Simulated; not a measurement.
**The 1T-BiTeI bilayer (AA) between two gates**

How do the bands of the 1T-BiTeI bilayer (AA) follow a displacement field between two gates?

Main program and level: unnamed code; plane-wave DFT, PBE-D3(BJ), built-in PAW, in the first sound run; inputs show where later runs differ.

## Step 1: Set-up

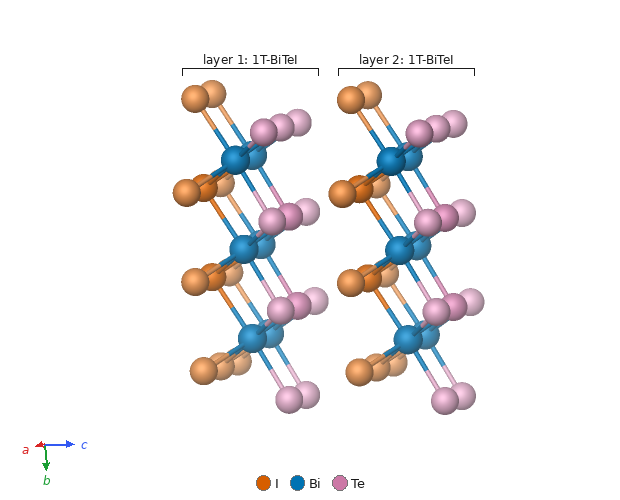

The starting structure, seen from the side, with the c axis across the page (iodine orange, bismuth blue, tellurium pink). 1×2×1 cells are drawn. Some periodic images of atoms are drawn too.

The cell holds 6 atoms: 2 I, 2 Bi and 2 Te. Cell: a = 4.377 Å, b = 4.377 Å, c = 27.751 Å, α = 90.0°, β = 90.0°, γ = 120.0°. Regions: layer 1: 1T-BiTeI, 3 atoms (1 I, 1 Bi and 1 Te); layer 2: 1T-BiTeI, 3 atoms (1 I, 1 Bi and 1 Te). Vacuum lies along c.

## Step 2: Relaxing the slab

The starting cell is a guess, so the in-plane lattice and the atoms are relaxed first, with the slab cut off from its images along the normal. The program lengthens the vector along the normal by itself, so c and the volume that it reports differ from the typed ones.

input.yaml

```yaml
crystal:
  lattice:
    - [4.37725, 0.0, 0.0]
    - [-2.188625, 3.7908096987, 0.0]
    - [0.0, 0.0, 27.7512962771]
  atoms:
    - { symbol: I, position: [0.6666666667, 0.3333333333, 0.324309175] }
    - { symbol: Bi, position: [0.0, 0.0, 0.3850293142] }
    - { symbol: Te, position: [0.3333333333, 0.6666666667, 0.4405433179] }
    - { symbol: I, position: [0.6666666667, 0.3333333333, 0.5594566821] }
    - { symbol: Bi, position: [0.0, 0.0, 0.6201768213] }
    - { symbol: Te, position: [0.3333333333, 0.6666666667, 0.675690825] }
  periodic: [true, true, false]
kpoints:
  mp_grid: { grid: [12, 12, 1] }
hamiltonian:
  xc: pbe
  dispersion: d3bj
scf:
  occupations: { method: fermi_dirac, width: 0.05 }
  convergence: { dr2_threshold: 1.0e-09 }
relax:
  f_tol: 0.004
  max_steps: 90
  cell: {}
output:
  write_potential: true
  write_density: true
  volumetric_format: npy
```

The run is started by

```
> dft run input.yaml --threads 4 --pin off --max-ram 6144MiB --backend cpu --events-out ev --progress --plain --runs-dir out
```

Numbers of over 12 decimals in the logs are rounded to 6 here.

What it wrote:

```text
Warning: crystal.periodic: the lattice vector that does not repeat stood 0.000° off the slab's normal, 27.751 Å along it as the deck builds it. The run solves the slab on a vector along the normal, 43.303 Å long, with every atom where it was (on the deck's vector they left 18.00 Å outside them, and the widest stretch free of ions among them is 3.30 Å). A fractional position that the run reports is one of the run's ce [...]
Warning: relax.cell: scf.convergence.dr2_threshold = 1e-9 eV is looser than the 1.53801313049e-10 eV advised for a relaxation that steers and ends on the stress (1e-10 eV for each atom of the cell: 6, times the square of relax.cell.stress_2d_tol = 0.05 N/m over 19.8 Å (the atoms' height at the walk's start and 5 Å past either face), 2.531e-2 GPa, over a crystal's default 0.05). What an SCF threshold leaves in a stress goes as its square root, and in the free energy as the threshold itself, and one threshold admits the most on a small cell: [figures from the program's tests cut] Set scf.convergence.dr2_threshold to 1.53801313049e-10 eV or tighter. [rest of the remark cut]
crystal.periodic: the lattice vector that does not repeat stood 0.000° off the slab's normal, 27.751 Å along it as the deck builds it. The run solves the slab on a vector along the normal, 43.303 Å long, with every atom where it was (on the deck's vector they left 18.00 Å outside them, and the widest stretch free of ions among them is 3.30 Å). A fractional position that the run reports is one of the run's cell, which [...]
Engine: dft, aarch64-unknown-linux-gnu
Pseudopotentials: kind: paw
Pseudopotential: I, paw, valence charge 17, recommended cutoff 420 eV (normal), I.paw
Pseudopotential: Bi, paw, valence charge 15, recommended cutoff 420 eV (normal), Bi.paw
Pseudopotential: Te, paw, valence charge 16, recommended cutoff 420 eV (normal), Te.paw
Functional definition: PBE
  parameter kappa = 0.804
  parameter beta = 0.066725
  exchange = pbe_x(kappa = kappa, mu = beta*pi^2/3)
  correlation = pbe_c(beta = beta)
Crystal: 6 atoms, lattice volume = 718.534 Å³
Basis set: ecut = 420 eV, 14155 PW (Γ), exchange–correlation on 60×60×600 points (8 copies of the dense FFT grid, shifted against one another)
Bands: 58, of which v1, the nominal top of the filled ones, is band 48 counted from 1 (47 counted from 0)
Symmetry: 6 space group operations
Space group: P3m1 (ITA 156), of the structure as read, at distance tolerance 9.0e-5 Å
k-points: 19 of 144 (time reversal used)
Non-local potential: I, projectors of the file, l = 0: 2, l = 1: 2, l = 2: 2, l = 3: 2
Non-local potential: Bi, projectors of the file, l = 0: 2, l = 1: 2, l = 2: 2, l = 3: 2
Non-local potential: Te, projectors of the file, l = 0: 2, l = 1: 2, l = 2: 2, l = 3: 2
PAW form: soft (Blöchl's): semilocal exchange-correlation on the pseudo side does not see the compensation charge
PAW one-centre angular grid: I, 590 points (default); XC on 64 Gauss nodes
PAW one-centre angular grid: Bi, 590 points (default); XC on 64 Gauss nodes
PAW one-centre angular grid: Te, 590 points (default); XC on 64 Gauss nodes
Initial density: superposition of atomic densities (neutral atoms: chi_scale 0, normalization atom), corrected by the library's trained network
Initial wavefunctions: pseudopotential atomic-orbital guess
Functional: x = pbe(κ = 0.804, μ = 0.219515), c = pbe(β = 0.066725)
SCF iter   1: F=—  HF=-53782.106015 eV  |F-HF|=—  |Δ(HF+E_count)|=         —  Δρ=1.30e-3  dr2=3.77e-1  ethr=1.77e-3  ⟨swp⟩=19.2  Hψ=7286  notcnv=0  defer=7
preconditioner: auto → Resta (q_TF=auto, 1.951 Å⁻¹)  ε∞=1.8  [insulator: Δε(μ)=0.743 eV  Ē_g=9.271 eV  σ=0.050 eV  W_gap=1.00  n_scr=116 (ndim 8)  ℏωp=8.3 eV  f_vac=0.691  D(μ)=0.00/eV (n_scr^D=0)  ε∞_Penn≈1.8  vacuum switching on, ρ_ref=6.2e-3 e/Å³]
SCF iter   2: F=—  HF=-53782.230943 eV  |F-HF|=—  |Δ(HF+E_count)|=   1.25e-1  Δρ=3.78e-3  dr2=1.93e0  ethr=3.93e-4  ⟨swp⟩=5.4  Hψ=2379  notcnv=0  defer=64  recentre
preconditioner: auto → LDOS  [insulator: Δε(μ)=0.402 eV  Ē_g=9.237 eV  σ=0.050 eV  W_gap=0.81  n_scr=116 (ndim 8)  ℏωp=8.3 eV  f_vac=0.691  D(μ)=0.27/eV (n_scr^D=2)  ε∞_Penn≈1.8  β→1.0]
SCF iter   3: F=—  HF=-53782.077745 eV  |F-HF|=—  |Δ(HF+E_count)|=   1.53e-1  Δρ=5.67e-4  dr2=5.64e-2  ethr=3.93e-4  ⟨swp⟩=5.2  Hψ=2342  notcnv=0  defer=57
SCF iter   4: F=—  HF=-53782.074211 eV  |F-HF|=—  |Δ(HF+E_count)|=   3.53e-3  Δρ=2.97e-4  dr2=7.81e-3  ethr=5.87e-5  ⟨swp⟩=2.4  Hψ=1538  notcnv=0  defer=62
SCF iter   5: F=—  HF=-53782.073730 eV  |F-HF|=—  |Δ(HF+E_count)|=   4.80e-4  Δρ=2.08e-4  dr2=2.50e-3  ethr=8.14e-6  ⟨swp⟩=2.3  Hψ=1395  notcnv=0  defer=62
SCF iter   6: F=—  HF=-53782.073621 eV  |F-HF|=—  |Δ(HF+E_count)|=   1.09e-4  Δρ=1.14e-4  dr2=7.76e-5  ethr=2.61e-6  ⟨swp⟩=2.3  Hψ=1244  notcnv=0  defer=62
SCF iter   7: F=—  HF=-53782.073734 eV  |F-HF|=—  |Δ(HF+E_count)|=   1.13e-4  Δρ=5.23e-5  dr2=3.66e-5  ethr=8.08e-8  ⟨swp⟩=3.0  Hψ=2334  notcnv=0  defer=62
SCF iter   8: F=—  HF=-53782.073726 eV  |F-HF|=—  |Δ(HF+E_count)|=   7.78e-6  Δρ=2.73e-5  dr2=1.19e-5  ethr=3.81e-8  ⟨swp⟩=2.7  Hψ=1796  notcnv=0  defer=62
SCF iter   9: F=—  HF=-53782.073723 eV  |F-HF|=—  |Δ(HF+E_count)|=   2.58e-6  Δρ=1.32e-5  dr2=2.14e-6  ethr=1.24e-8  ⟨swp⟩=2.9  Hψ=2231  notcnv=0  defer=62
SCF iter  10: F=—  HF=-53782.073807 eV  |F-HF|=—  |Δ(HF+E_count)|=   8.40e-5  Δρ=3.84e-6  dr2=1.26e-7  ethr=2.23e-9  ⟨swp⟩=2.9  Hψ=2182  notcnv=0  defer=62
SCF iter  11: F=—  HF=-53782.073807 eV  |F-HF|=—  |Δ(HF+E_count)|=   2.91e-8  Δρ=9.78e-7  dr2=1.99e-8  ethr=1.31e-10  ⟨swp⟩=3.0  Hψ=2193  notcnv=0  defer=62
SCF iter  12: F=-53782.073807 eV  HF=-53782.073807 eV  |F-HF|=5.03e-9  |Δ(HF+E_count)|=   2.84e-9  Δρ=3.47e-7  dr2=9.64e-10  ethr=1.04e-12  ⟨swp⟩=10.4  Hψ=8904  notcnv=0
SCF 1 converged in 12 iterations: F = -53782.073807 eV  dr2 = 9.64e-10
  greatest PAW one-centre occupation: 0.999 electrons in one spin orbital (limit 2), on the I atom at site 3 (counted from 0), in its partial waves of l = 2
relax step   1: F+E_penalty+E_count = -53782.07380724 eV  Δ(F+E_penalty+E_count) = +0.000e0 eV  max|allowed force component| = 1.884e0 eV/Å  Δτ_max = 0.0000 Å  P = +7.211 N/m  Ω = 718.534 Å³  fix = [c, alpha, beta]  reactions: c +0.000 N/m  (12 SCF iters, accepted)
Crystal: 6 atoms, lattice volume = 729.440 Å³
Basis set: ecut = 420 eV, 14323 PW (Γ), exchange–correlation on 60×60×600 points (8 copies of the dense FFT grid, shifted against one another)
Initial density: handed on by an earlier stage of this run
Initial wavefunctions: those handed on with the density
[...]
SCF iter   9: F=—  HF=-53782.950648 eV  |F-HF|=—  |Δ(HF+E_count)|=   8.45e-5  Δρ=5.64e-6  dr2=1.75e-7  ethr=2.11e-9  ⟨swp⟩=2.8  Hψ=1519  notcnv=0  defer=60
SCF iter  10: F=—  HF=-53782.950648 eV  |F-HF|=—  |Δ(HF+E_count)|=   1.74e-7  Δρ=1.49e-6  dr2=1.43e-8  ethr=1.82e-10  ⟨swp⟩=3.5  Hψ=2175  notcnv=0  defer=60
SCF iter  11: F=—  HF=-53782.950648 eV  |F-HF|=—  |Δ(HF+E_count)|=   3.01e-8  Δρ=4.65e-7  dr2=2.54e-9  ethr=1.49e-11  ⟨swp⟩=3.2  Hψ=1843  notcnv=0  defer=60
SCF iter  12: F=—  HF=-53782.950648 eV  |F-HF|=—  |Δ(HF+E_count)|=   4.07e-9  Δρ=2.84e-7  dr2=9.09e-9  ethr=1.04e-12  ⟨swp⟩=12.1  Hψ=7695  notcnv=0  recentre
SCF iter  13: F=-53782.950648 eV  HF=-53782.950648 eV  |F-HF|=1.96e-10  |Δ(HF+E_count)|=  6.55e-10  Δρ=1.12e-7  dr2=2.00e-10  ethr=1.04e-12  ⟨swp⟩=8.8  Hψ=6947  notcnv=0
SCF 3 converged in 13 iterations: F = -53782.950648 eV  dr2 = 2.00e-10
relax step   3: F+E_penalty+E_count = -53782.95064819 eV  Δ(F+E_penalty+E_count) = -9.377e-2 eV  max|allowed force component| = 1.409e-1 eV/Å  Δτ_max = 0.1930 Å  P = -0.168 N/m  Ω = 717.303 Å³  energy of the carried Pulay correction = +6.045e-5 eV  fix = [c, alpha, beta]  reactions: c -0.000 N/m  (13 SCF iters, accepted)
[...]
relax step   4: F+E_penalty+E_count = -53782.96100140 eV  Δ(F+E_penalty+E_count) = -1.035e-2 eV  max|allowed force component| = 3.276e-2 eV/Å  Δτ_max = 0.1022 Å  P = -0.161 N/m  Ω = 709.559 Å³  energy of the carried Pulay correction = +4.431e-4 eV  fix = [c, alpha, beta]  reactions: c -0.000 N/m  (12 SCF iters, accepted)
[...]
relax step   5: F+E_penalty+E_count = -53782.96156357 eV  Δ(F+E_penalty+E_count) = -5.622e-4 eV  max|allowed force component| = 1.033e-2 eV/Å  Δτ_max = 0.0182 Å  P = -0.056 N/m  Ω = 707.830 Å³  energy of the carried Pulay correction = +5.291e-4 eV  fix = [c, alpha, beta]  reactions: c -0.000 N/m  (10 SCF iters, accepted)
[...]
relax step   6: F+E_penalty+E_count = -53782.96163459 eV  Δ(F+E_penalty+E_count) = -7.102e-5 eV  max|allowed force component| = 1.721e-3 eV/Å  Δτ_max = 0.0035 Å  P = +0.003 N/m  Ω = 707.176 Å³  energy of the carried Pulay correction = +5.616e-4 eV  fix = [c, alpha, beta]  reactions: c +0.000 N/m  (9 SCF iters, accepted)
Initial wavefunctions: pseudopotential atomic-orbital guess (no wavefunctions were taken with the density)
iter 1 solved again at ethr=2.13e-6 eV; its pass at ethr=3.10e-3 eV (dr2=2.05e-3 eV) is discarded
SCF iter   1: F=—  HF=-53782.961033 eV  |F-HF|=—  |Δ(HF+E_count)|=         —  Δρ=1.00e-5  dr2=1.59e-7  ethr=2.13e-6  ⟨swp⟩=5.3  Hψ=10575  notcnv=0
eigensolver tolerance schedule: the retry pair's looser diagonalisation over-reported the residual by 12857.92 of it (diagonalisation noise at an unbounded share of the residual, at the tolerance the schedule requests for it); recorded, not acted on — ethr = c·dr2/N_el stays at c = 1.0e-1
preconditioner: auto → Resta (q_TF=auto, 1.956 Å⁻¹)  ε∞=1.9  [insulator: Δε(μ)=1.234 eV  Ē_g=8.818 eV  σ=0.050 eV  W_gap=1.00  n_scr=116 (ndim 8)  ℏωp=8.4 eV  f_vac=0.669  D(μ)=0.00/eV (n_scr^D=0)  ε∞_Penn≈1.9  vacuum switching on, ρ_ref=5.6e-3 e/Å³]
SCF iter   2: F=—  HF=-53782.961104 eV  |F-HF|=—  |Δ(HF+E_count)|=   7.13e-5  Δρ=4.30e-6  dr2=3.57e-8  ethr=1.66e-10  ⟨swp⟩=5.8  Hψ=3972  notcnv=0
SCF iter   3: F=—  HF=-53782.961104 eV  |F-HF|=—  |Δ(HF+E_count)|=   3.28e-8  Δρ=1.83e-6  dr2=1.06e-7  ethr=3.71e-11  ⟨swp⟩=2.9  Hψ=2170  notcnv=0
SCF iter   4: F=—  HF=-53782.961104 eV  |F-HF|=—  |Δ(HF+E_count)|=   1.04e-8  Δρ=1.35e-6  dr2=1.80e-7  ethr=3.71e-11  ⟨swp⟩=2.8  Hψ=1747  notcnv=0
SCF iter   5: F=—  HF=-53782.961104 eV  |F-HF|=—  |Δ(HF+E_count)|=   1.14e-8  Δρ=4.90e-7  dr2=8.25e-9  ethr=3.71e-11  ⟨swp⟩=2.1  Hψ=1306  notcnv=0
SCF iter   6: F=—  HF=-53782.961104 eV  |F-HF|=—  |Δ(HF+E_count)|=  2.18e-11  Δρ=2.67e-7  dr2=3.61e-9  ethr=8.59e-12  ⟨swp⟩=2.2  Hψ=1386  notcnv=0
SCF iter   7: F=-53782.961104 eV  HF=-53782.961104 eV  |F-HF|=5.09e-11  |Δ(HF+E_count)|=  5.82e-11  Δρ=9.57e-8  dr2=4.43e-11  ethr=1.04e-12  ⟨swp⟩=15.6  Hψ=8199  notcnv=0
SCF 7 converged in 7 iterations: F = -53782.961104 eV  dr2 = 4.43e-11
relax step   7: F+E_penalty+E_count = -53782.96110398 eV  Δ(F+E_penalty+E_count) = +5.306e-4 eV  max|allowed force component| = 1.732e-3 eV/Å  Δτ_max = 0.0000 Å  P = +0.002 N/m  Ω = 707.176 Å³  fix = [c, alpha, beta]  reactions: c +0.000 N/m  stress off target by 1.58e-3 N/m on what of the cell is left free  SCF on the basis re-selected at this cell (its energy is not comparable with the rows above)  (7 SCF iters)
basis re-selected at this cell: Δ(F+E_penalty+E_count) = +5.306e-4 eV, ΔP = -0.002 N/m vs the last step (what re-selecting the basis moved, of the pressure what is left beyond the Pulay correction that the steps carried, after the strain that the cell walked since its last selection, with what the two solves' SCF thresholds leave and, on support functions, any second-order correction that the steps lacked; it is no m [...]
SCF converged after 7 iterations
Free energy (F): -53782.961104 eV
Harris-Foulkes:  -53782.961104 eV  (|F-HF|=5.09e-11)
Internal energy: -53782.961104 eV  (E = F + TS)
E sigma→0 (E₀):  -53782.961104 eV
Entropy (-TS):   -0.000000 eV (-0.000 meV/atom)
Fermi energy:    -4.797413 eV
--- Per-component energies (eV) ---
  E_band       = -2768.122985
  E_kinetic    = 1339.815913
  E_local      = -337990.875711  (includes V_loc(G=0)·N_el)
  E_nonlocal   = 320.175492
  E_hartree    = 168239.547738
  E_xc         = -807.690743
  E_vxc        = -753.837353  (∫ρ·V_xc dr)
  E_paw        = -40281.296350  (= ΣΔE_a)
  E_vpaw       = -2162.496949  (= ΣTr[D̂ρ^β])
  E_aug_tail   = -0.001254  (compensation charges beyond the density's cutoff)
  E_ewald      = 155399.333355
  E_disp       = -1.969543  (pairwise vdW)
  E_smearing   = -0.000000  (= −TS)
  E_closure    = -0.000000  (closes the sum)
  Σ components = -53782.961104   (vs F -53782.961104, Δ=0.00e0)
--- Forces (eV/Å), atoms counted from 1 ---
  atom   1  I      0.00000000     0.00000000    -0.00141019
  atom   2  Bi     0.00000000     0.00000000     0.00100141
  atom   3  Te     0.00000000    -0.00000000     0.00010605
  atom   4  I      0.00000000     0.00000000    -0.00173147
  atom   5  Bi     0.00000000     0.00000000     0.00119908
  atom   6  Te    -0.00000000    -0.00000000     0.00083582
  max |Σ_I F_I| component: 6.97e-7 eV/Å
--- 2D stress c σ (N/m, compression-positive) ---
        0.001578      -0.000000       0.000000
       -0.000000       0.001578       0.000000
        0.000000       0.000000       0.000000
  P = ½ c Tr σ = 0.0016 N/m
--- Band table (eV; the first three rows and the last of 19) ---
  k-point 0: bands = [... 44 lower, -6.3544, -5.9328, -5.9328, -5.6578, -4.2406, -3.8513, -3.6830, -3.6830, ... 6 higher]
  k-point 1: bands = [... 44 lower, -6.3140, -5.9814, -5.9343, -5.4910, -4.0583, -3.6783, -3.5731, -3.5153, ... 6 higher]
  k-point 2: bands = [... 44 lower, -6.4040, -6.0055, -5.9761, -5.5470, -3.9293, -3.4020, -3.3216, -3.0928, ... 6 higher]
  k-point 18: bands = [... 44 lower, -6.6820, -6.6469, -6.5079, -6.0462, -3.3056, -2.7808, -2.4257, -2.3863, ... 6 higher]
  the weakly bound empty levels are not read free of the cell's end (no_gap_told)
--- Relaxed structure (6 steps of the walk, 6 accepted, 1 SCFs on fresh bases) ---
  F+E_penalty+E_count = -53782.96110398 eV   max|allowed force component| = 1.732e-3 eV/Å   (the final SCF, on the basis selected at the relaxed cell)
  cell:  # Å, volume = 707.1764 Å³
    - [4.342518, 0.0, 0]
    - [-2.171259, 3.760731, 0]
    - [0, 0, 43.302593]
  atoms:
    - { symbol: I, position: [0.666667, 0.333333, 0.196156] }
    - { symbol: Bi, position: [0, 0, 0.244253] }
    - { symbol: Te, position: [0.333333, 0.666667, 0.284202] }
    - { symbol: I, position: [0.666667, 0.333333, 0.355097] }
    - { symbol: Bi, position: [0, 0, 0.403164] }
    - { symbol: Te, position: [0.333333, 0.666667, 0.443072] }
```

It took 3.4 min on 4 threads of Arm Neoverse V1, shared host; peak memory 1.6 GiB.

The steps of the relaxation:

| step | energy less that of the first step (eV) | largest force component (eV/Å) | volume (Å³) |
| --- | --- | --- | --- |
| 1 | 0.0000 | 1.8841 | 718.53 |
| 2 | -0.7831 | 0.5679 | 729.44 |
| 3 | -0.8768 | 0.1409 | 717.30 |
| 4 | -0.8872 | 0.0328 | 709.56 |
| 5 | -0.8878 | 0.0103 | 707.83 |
| 6 | -0.8878 | 0.0017 | 707.18 |
| 7* | -0.8873 | 0.0017 | 707.18 |

Relaxation steps marked * repeat the geometry before them on a plane-wave basis chosen anew for their cell, so energy and pressure can jump there.

The run keeps the 6 symmetry operations that it works with, so distortions that break them were not tested.

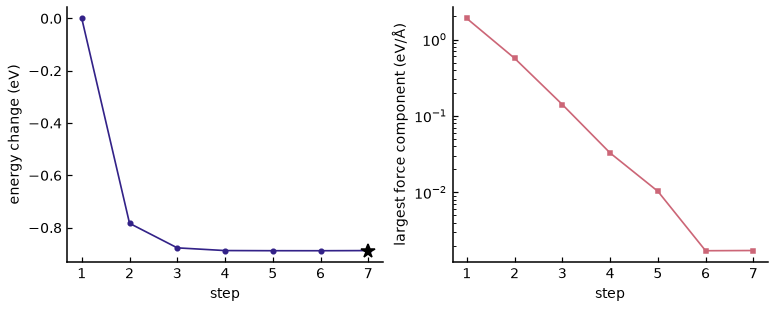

Energy and largest force along the relaxation. Stars mark steps on a basis chosen anew.

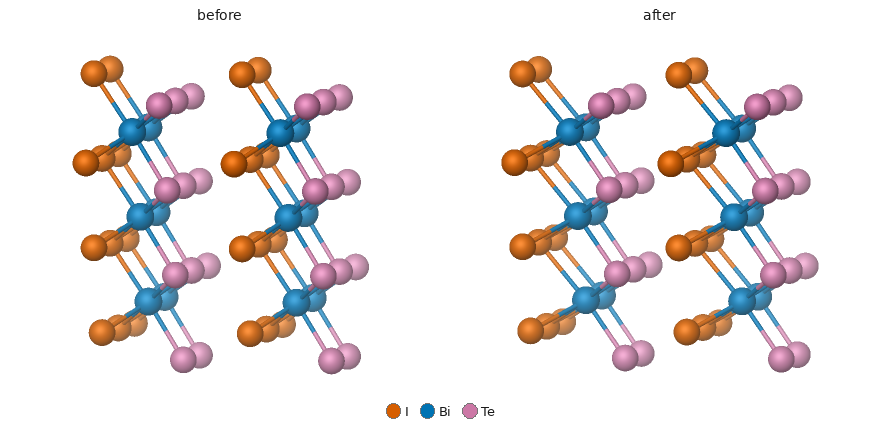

Before and after, at one scale.

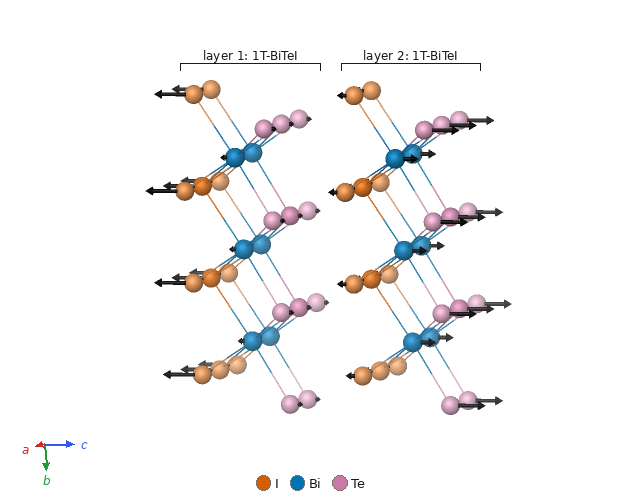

Displacements in the relaxation, exaggerated, measured against the changing cell; the longest in the cell stands for 0.51 Å. 1×2×1 cells are drawn. Some periodic images of atoms are drawn too.

| cell as run | before | after | change |
| --- | --- | --- | --- |
| a (Å) | 4.377 | 4.343 | -0.8 % |
| b (Å) | 4.377 | 4.343 | -0.8 % |

The atoms that moved most (Å, along periodic axes as changes of fractional coordinates times the final cell, across vacuum about the mean position):

| atom | dx | dy | dz | length |
| --- | --- | --- | --- | --- |
| I1 | 0.000 | 0.000 | -0.506 | 0.506 |
| Te6 | 0.000 | 0.000 | 0.435 | 0.435 |
| Bi5 | 0.000 | 0.000 | 0.247 | 0.247 |
| I4 | 0.000 | 0.000 | -0.149 | 0.149 |
| Bi2 | 0.000 | 0.000 | -0.108 | 0.108 |
| Te3 | 0.000 | 0.000 | 0.081 | 0.081 |

Final coordinates:

```cif
data_structure
_symmetry_space_group_name_H-M 'P 1'
_symmetry_Int_Tables_number 1
_cell_length_a 4.3425
_cell_length_b 4.3425
_cell_length_c 43.3026
_cell_angle_alpha 90.000
_cell_angle_beta 90.000
_cell_angle_gamma 120.000
_cell_volume 707.18
loop_
_atom_site_label
_atom_site_type_symbol
_atom_site_fract_x
_atom_site_fract_y
_atom_site_fract_z
_atom_site_occupancy
I1 I 0.66667 0.33333 0.19616 1
Bi2 Bi 0.00000 0.00000 0.24425 1
Te3 Te 0.33333 0.66667 0.28420 1
I4 I 0.66667 0.33333 0.35510 1
Bi5 Bi 0.00000 0.00000 0.40316 1
Te6 Te 0.33333 0.66667 0.44307 1
```

The lattice constant a goes from 4.377 to 4.343 Å.

(Part 1 of 3 ends here.)

[Logs are printed without paths, hosts, clocks, repeated set-up lines and the standing remarks that a program may print on its own settings, such as how far it seeks lower states.]

[Hosts, paths, dates, database ids (printed as entryN), source tags and the programs' standing remarks are cut or masked in the printed files.]

[Maps of the electrostatic potential energy from the program leave out the sawtooth potential of an applied field or a dipole correction, so their vacuum need not be flat; planar profiles and work functions include it.]
